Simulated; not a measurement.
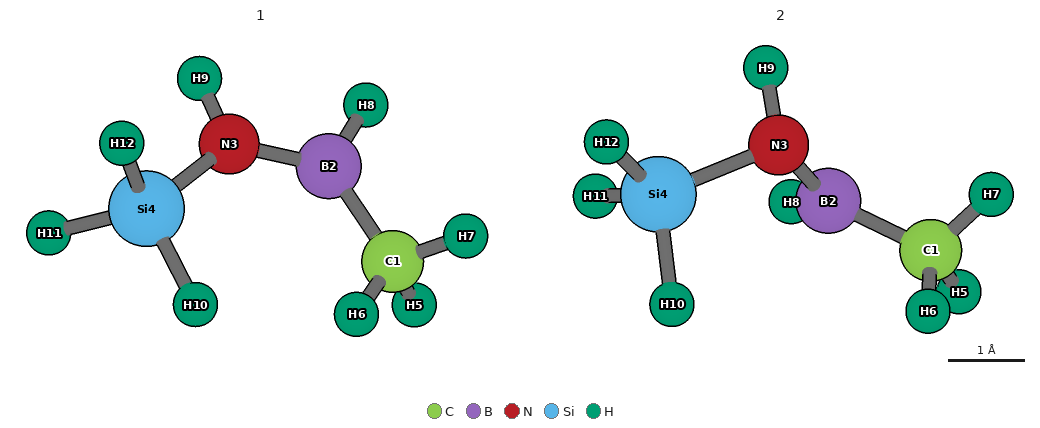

Two geometries of CH8BNSi (coarse preliminary run), drawn at one scale. One is the start of a relaxation, the other its converged end. Style: ball-and-stick. Shown at a tilt.

All numbers below come from RKS PBE-D4/def2-SVP. Settings: force threshold 0.03 eV/Å; at most 200 steps.

Q: Which geometry has the lower energy?

A: Structure 1 is the relaxed one. The start comes from a force field. H8 moves most after the best rigid fit: 1.80 Å. Largest moves by element: H 1.80 Å, N 0.85 Å, B 0.54 Å, C 0.30 Å, Si 0.22 Å. Some distances before and after: Si4–H12 1.422 → 1.506 Å, B2–N3 1.505 → 1.421 Å, N3–H9 1.108 → 1.026 Å, B2–H8 1.158 → 1.225 Å. Bond angles that change, for instance: B2–N3–Si4 111.1° → 132.0°, B2–N3–H9 104.7° → 114.2°, Si4–N3–H9 105.8° → 113.9°. Among other motions, groups turn about C1–B2 by about 60°. The energy falls by 1.425 eV in 13 accepted moves (14 points after the start). The largest force component goes from 1.9 to 0.022 eV/Å. The line search rejected the trial step at point 10 of the run, counted from 0.

Time and hardware: the run behind this (12 atoms in its input) took 25 s (wall time) on 2 threads of Arm Neoverse V2. The command was `dft run in.yaml --threads 2 --pin off --events-out ev --progress --plain --max-ram 4352MiB`. The host was shared with other jobs. The program was a development build.
